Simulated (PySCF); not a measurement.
```xyz
10
charge 0, multiplicity 1
C     2.0986   -0.2426   -0.3027
C     0.8724   -0.2734    0.1839
O    -0.1722    0.2838   -0.4769
Si   -1.7669    0.2558   -0.3844
F    -2.2701    0.7231    1.0561
F    -2.1994    1.4239   -1.3639
H     2.9182   -0.6713    0.2413
H     2.3090    0.2168   -1.2519
H     0.6314   -0.7265    1.1375
H    -2.4122   -0.9850   -0.7142
```

Geometry: an end point of a reaction path computed with GFN2-xTB.

What structure does this define?

The molecule is C2H4F2OSi. As SMILES it reads `C=CO[SiH](F)F`. It has no ring. Among its groups: alkene, Si–H bond, Si–O bond. Coordination: 2 C trigonal planar; 1 O bent; 1 Si tetrahedral.

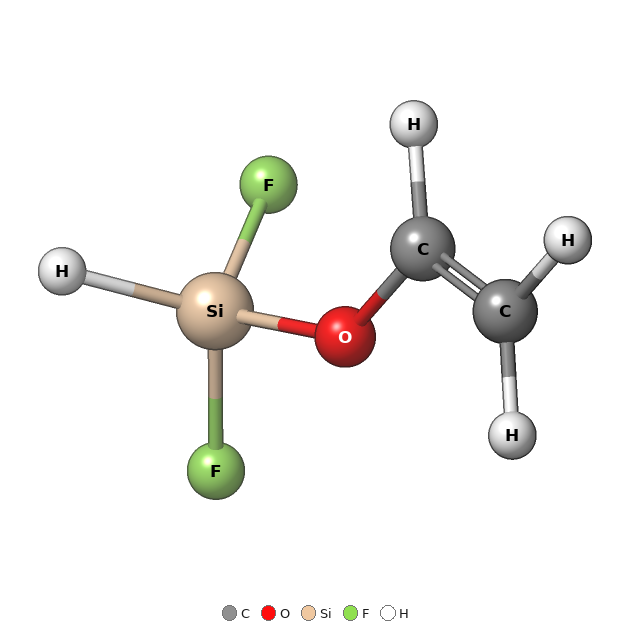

Timing: the PBE0/pcSseg-1 NMR shielding run behind this (10 atoms in its input) took 19 s on one thread (processor not recorded).
